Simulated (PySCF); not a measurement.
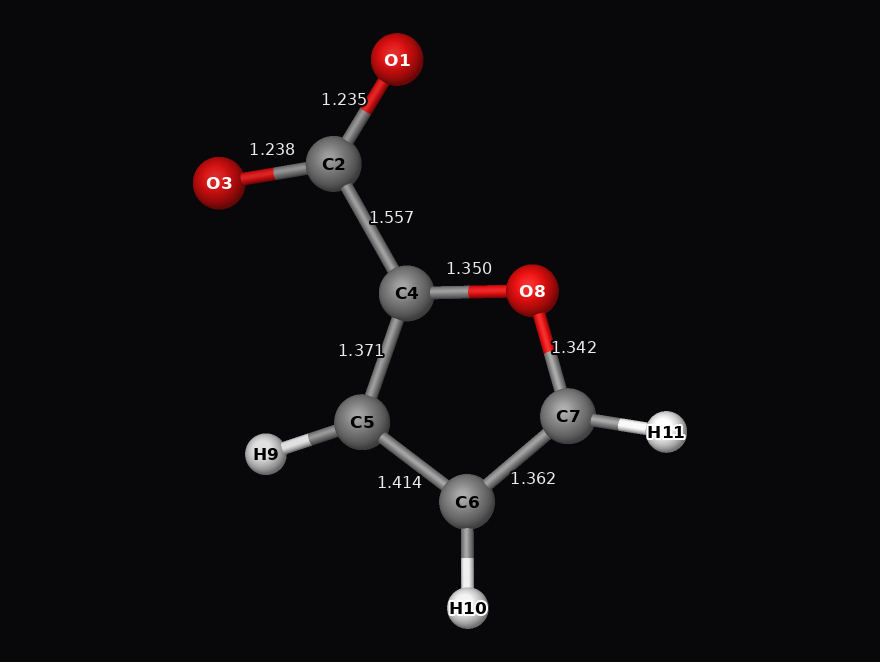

Bond lengths are marked in Å; every bond is drawn as one stick. Charge −1, singlet. The geometry was computed by an optimisation with GFN2-xTB. No frequency run is at hand to confirm it as a minimum.

Which of the marked bonds are single, double, triple or aromatic?

O1–C2 delocalised (between two orders); C2–O3 delocalised (between two orders); C2–C4 single; C4–C5 aromatic; C4–O8 aromatic; C5–C6 aromatic; C6–C7 aromatic; C7–O8 aromatic. This is one Lewis structure.

Give the structure as SMILES.

O=C([O-])c1ccco1

The TDDFT CAM-B3LYP/def2-SVPD run behind this (11 atoms in its input) took 33 s on one thread (processor not recorded).
